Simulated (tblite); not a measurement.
**Saddle-point search, with input and output: C7H11ClSi**

- system: C7H11ClSi
- method: GFN2-xTB saddle search (eigenvector following) and harmonic vibrations, gas phase (tblite 0.8.0)

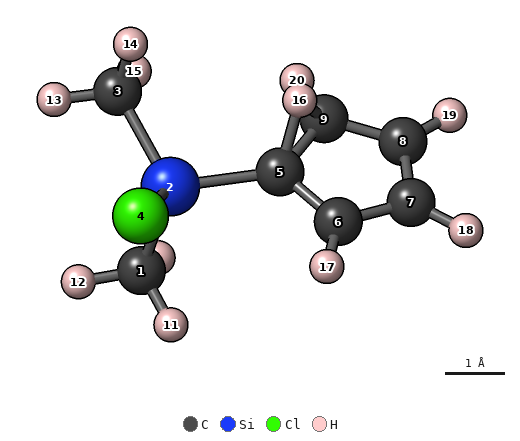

The input geometry (ball-and-stick view, seen at a tilt; atoms are numbered from 1 in the order of the input).

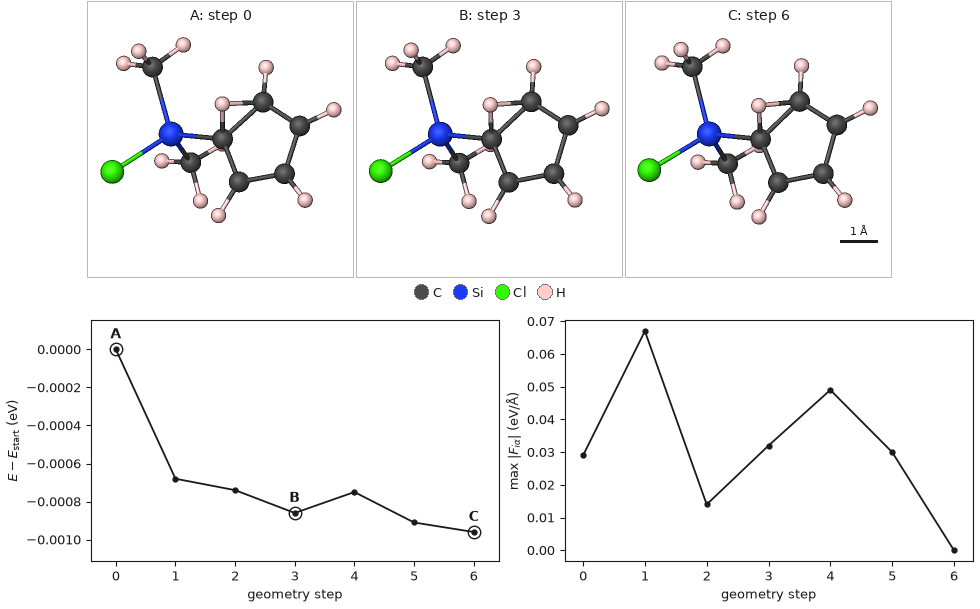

Frames of the saddle-point search (ball-and-stick view, seen at a tilt) above the curves, on which the letters mark them (steps are counted from 0).

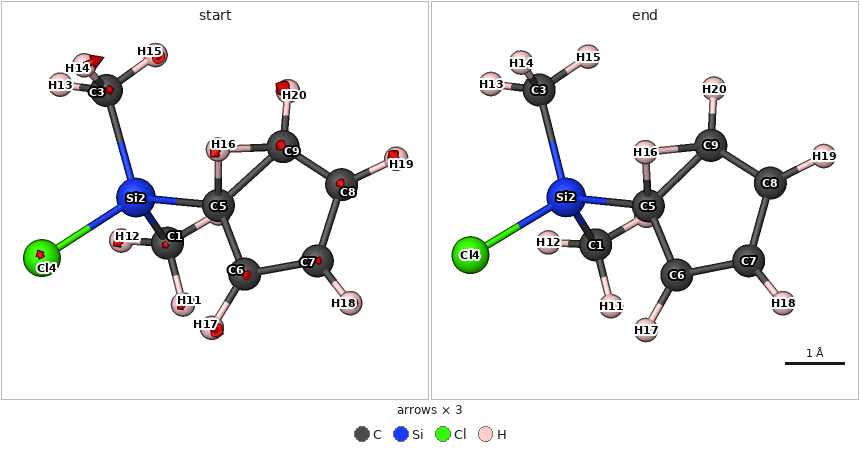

Before (left) and after (right) the saddle-point search, at one scale (ball-and-stick view, seen at a tilt). The red arrows give the displacements, magnified 3 times. The largest moves after the best rigid fit, 0.13 Å, are those of H14 and H20. By element the largest moves are H 0.13 Å, C 0.07 Å, Cl 0.06 Å. Si stays in place. After 6 geometry steps the energy has fallen by 0.001 eV. Largest force component: 0.029 eV/Å at the start, under 0.0001 eV/Å at the end. (Atoms are counted from 1 in the order of the input.)

These pictures come from the run below.

Input
```
{"job": {"xc": "GFN2-xTB", "basis": "xTB", "kind": "saddle"}, "charge": 0, "multiplicity": 1}
C     -2.007825    -0.535380    -1.382332
Si    -1.269474    -0.300740     0.356117
C     -1.890312     1.307659     1.167313
Cl    -1.823089    -1.874946     1.533309
C      0.605527    -0.282770     0.241110
C      1.448846    -1.382930    -0.015245
C      2.712953    -0.937579    -0.350741
C      2.735725     0.453544    -0.351814
C      1.480136     0.925141     0.025619
H     -1.707114     0.270484    -2.044501
H     -1.662665    -1.465394    -1.824823
H     -3.093795    -0.562701    -1.364340
H     -2.975199     1.329668     1.207366
H     -1.530841     1.412141     2.187490
H     -1.570002     2.181449     0.608622
H      1.141283     0.433170     1.154549
H      1.140779    -2.409016     0.061212
H      3.554614    -1.568466    -0.576493
H      3.585143     1.068419    -0.589740
H      1.125310     1.938246    -0.042679
```

The first line tells a small driver script what to run in tblite; the rest is the geometry in Å.

Run as:
```bash
OMP_NUM_THREADS=1 python <driver script> task.json out
```

What the program printed
```
step      E/eV     max force
  0    -730.00637   0.0328
  1    -730.00705   0.0733
  2    -730.00711   0.0173
  3    -730.00723   0.0354
  4    -730.00712   0.0546
  5    -730.00728   0.0329
  6    -730.00733   0.0000
lowest wavenumbers (cm-1): -1093.0 14.9 78.0 94.6 102.1 118.9
```

Trajectory as extended XYZ (Å, eV, eV/Å), 5 of the 7 frames kept, from step=0 to step=6
```
20
Properties=species:S:1:pos:R:3:forces:R:3 step=0 energy=-730.00637
C    -2.0078   -0.5354   -1.3823   -0.0010   0.0010  -0.0120
Si   -1.2695   -0.3007    0.3561    0.0000   0.0130  -0.0190
C    -1.8903    1.3077    1.1673   -0.0030   0.0020   0.0000
Cl   -1.8231   -1.8749    1.5333   -0.0160  -0.0150   0.0110
C     0.6055   -0.2828    0.2411    0.0060  -0.0050  -0.0160
C     1.4488   -1.3829   -0.0152    0.0200  -0.0010   0.0130
C     2.7130   -0.9376   -0.3507   -0.0020   0.0070  -0.0100
C     2.7357    0.4535   -0.3518    0.0030   0.0040   0.0130
C     1.4801    0.9251    0.0256    0.0040  -0.0140   0.0000
H    -1.7071    0.2705   -2.0445   -0.0050   0.0050  -0.0040
H    -1.6627   -1.4654   -1.8248   -0.0030  -0.0030  -0.0010
H    -3.0938   -0.5627   -1.3643    0.0040   0.0010   0.0190
H    -2.9752    1.3297    1.2074   -0.0010  -0.0110  -0.0100
H    -1.5308    1.4121    2.1875    0.0140   0.0030  -0.0070
H    -1.5700    2.1814    0.6086    0.0000   0.0010   0.0060
H     1.1413    0.4332    1.1545    0.0130   0.0290   0.0080
H     1.1408   -2.4090    0.0612   -0.0040  -0.0030   0.0000
H     3.5546   -1.5685   -0.5765   -0.0180   0.0140  -0.0020
H     3.5851    1.0684   -0.5897   -0.0180  -0.0090   0.0050
H     1.1253    1.9382   -0.0427    0.0060  -0.0180   0.0050
20
Properties=species:S:1:pos:R:3:forces:R:3 step=2 energy=-730.00711
C    -2.0186   -0.5398   -1.3819   -0.0030   0.0030  -0.0070
Si   -1.2671   -0.3020    0.3504    0.0000   0.0020  -0.0050
C    -1.8814    1.3126    1.1538    0.0000  -0.0100  -0.0050
Cl   -1.8335   -1.8687    1.5343   -0.0030  -0.0040   0.0030
C     0.6085   -0.2870    0.2432   -0.0020  -0.0020  -0.0040
C     1.4536   -1.3845   -0.0210    0.0040  -0.0030   0.0020
C     2.7168   -0.9347   -0.3518    0.0000  -0.0050  -0.0020
C     2.7387    0.4563   -0.3387    0.0010   0.0080   0.0030
C     1.4824    0.9227    0.0391    0.0030   0.0000   0.0000
H    -1.7433    0.2754   -2.0441   -0.0030  -0.0050   0.0030
H    -1.6650   -1.4617   -1.8346   -0.0030   0.0030   0.0010
H    -3.1037   -0.5861   -1.3445    0.0080   0.0000   0.0030
H    -2.9652    1.3279    1.2121   -0.0130  -0.0040  -0.0020
H    -1.5036    1.4312    2.1652    0.0100   0.0020   0.0140
H    -1.5764    2.1817    0.5805    0.0050   0.0120  -0.0090
H     1.1387    0.4200    1.1646    0.0030   0.0070   0.0050
H     1.1455   -2.4112    0.0449   -0.0020  -0.0070   0.0000
H     3.5587   -1.5619   -0.5841   -0.0020   0.0010  -0.0010
H     3.5874    1.0740   -0.5693   -0.0020   0.0000   0.0010
H     1.1274    1.9358   -0.0181    0.0000   0.0020   0.0010
20
Properties=species:S:1:pos:R:3:forces:R:3 step=3 energy=-730.00723
C    -2.0231   -0.5511   -1.3792    0.0050  -0.0040   0.0080
Si   -1.2670   -0.3011    0.3494    0.0000   0.0010   0.0010
C    -1.8771    1.3215    1.1397   -0.0020   0.0210   0.0110
Cl   -1.8379   -1.8571    1.5468    0.0000   0.0010   0.0000
C     0.6087   -0.2892    0.2432    0.0050   0.0010   0.0010
C     1.4516   -1.3839   -0.0409    0.0000   0.0040   0.0000
C     2.7160   -0.9306   -0.3618   -0.0010   0.0090   0.0000
C     2.7413    0.4604   -0.3215    0.0000  -0.0100   0.0000
C     1.4858    0.9225    0.0633   -0.0030  -0.0040   0.0010
H    -1.7480    0.2574   -2.0485    0.0030   0.0100  -0.0080
H    -1.6745   -1.4776   -1.8255    0.0040  -0.0060  -0.0020
H    -3.1076   -0.5940   -1.3373   -0.0120   0.0000   0.0020
H    -2.9599    1.3232    1.2305    0.0260   0.0040  -0.0010
H    -1.4693    1.4659    2.1377   -0.0150  -0.0020  -0.0320
H    -1.6005    2.1832    0.5388   -0.0100  -0.0240   0.0200
H     1.1389    0.3985    1.1793   -0.0010  -0.0010  -0.0040
H     1.1409   -2.4113    0.0046    0.0020   0.0080   0.0000
H     3.5567   -1.5552   -0.6056   -0.0020   0.0030   0.0000
H     3.5917    1.0807   -0.5390   -0.0030  -0.0030   0.0010
H     1.1333    1.9377    0.0262    0.0020  -0.0080   0.0010
20
Properties=species:S:1:pos:R:3:forces:R:3 step=4 energy=-730.00712
C    -2.0239   -0.5635   -1.3738    0.0010   0.0010   0.0000
Si   -1.2668   -0.2990    0.3522   -0.0030   0.0000  -0.0010
C    -1.8761    1.3291    1.1318    0.0090  -0.0350  -0.0190
Cl   -1.8376   -1.8459    1.5622    0.0000   0.0020  -0.0020
C     0.6088   -0.2885    0.2433    0.0080  -0.0010   0.0020
C     1.4487   -1.3814   -0.0575   -0.0040   0.0080   0.0020
C     2.7136   -0.9266   -0.3741    0.0000   0.0160   0.0010
C     2.7424    0.4638   -0.3140   -0.0010  -0.0160   0.0000
C     1.4886    0.9235    0.0793   -0.0020  -0.0060   0.0000
H    -1.7486    0.2390   -2.0509   -0.0010  -0.0020   0.0020
H    -1.6761   -1.4946   -1.8118    0.0010   0.0020   0.0010
H    -3.1088   -0.6053   -1.3306    0.0010   0.0010   0.0000
H    -2.9582    1.3425    1.2020   -0.0480  -0.0060   0.0010
H    -1.4876    1.4680    2.1353    0.0240   0.0030   0.0490
H    -1.5806    2.1874    0.5395    0.0160   0.0350  -0.0320
H     1.1420    0.3849    1.1885   -0.0020  -0.0020  -0.0060
H     1.1355   -2.4087   -0.0261    0.0030   0.0130   0.0000
H     3.5523   -1.5499   -0.6283   -0.0040   0.0060   0.0010
H     3.5938    1.0850   -0.5241   -0.0020  -0.0040   0.0000
H     1.1387    1.9402    0.0570    0.0040  -0.0140   0.0010
20
Properties=species:S:1:pos:R:3:forces:R:3 step=6 energy=-730.00733
C    -2.0252   -0.5709   -1.3714    0.0000   0.0000   0.0000
Si   -1.2673   -0.2981    0.3527    0.0000   0.0000   0.0000
C    -1.8742    1.3351    1.1229    0.0000   0.0000   0.0000
Cl   -1.8399   -1.8375    1.5714    0.0000   0.0000   0.0000
C     0.6083   -0.2897    0.2433    0.0000   0.0000   0.0000
C     1.4462   -1.3798   -0.0713    0.0000   0.0000   0.0000
C     2.7122   -0.9236   -0.3812    0.0000   0.0000   0.0000
C     2.7437    0.4654   -0.3030    0.0000   0.0000   0.0000
C     1.4906    0.9223    0.0955    0.0000   0.0000   0.0000
H    -1.7502    0.2285   -2.0524    0.0000   0.0000   0.0000
H    -1.6774   -1.5039   -1.8052    0.0000   0.0000   0.0000
H    -3.1100   -0.6124   -1.3275    0.0000   0.0000   0.0000
H    -2.9559    1.3389    1.2171    0.0000   0.0000   0.0000
H    -1.4638    1.4927    2.1165    0.0000   0.0000   0.0000
H    -1.5994    2.1877    0.5101    0.0000   0.0000   0.0000
H     1.1423    0.3698    1.1970    0.0000   0.0000   0.0000
H     1.1310   -2.4065   -0.0535    0.0000   0.0000   0.0000
H     3.5498   -1.5449   -0.6431    0.0000   0.0000   0.0000
H     3.5965    1.0874   -0.5045    0.0000   0.0000   0.0000
H     1.1426    1.9394    0.0867    0.0000   0.0000   0.0000
```

Summary

```tsv
quantity	value
outcome	converged
total energy	−730.0073 eV
point group	C1
hardware	1 CPU thread, shared host
wall time	6.3 s
peak memory	0.2 GiB
```

Hardware used: one thread of Arm Neoverse V2. The machine was shared with other jobs.
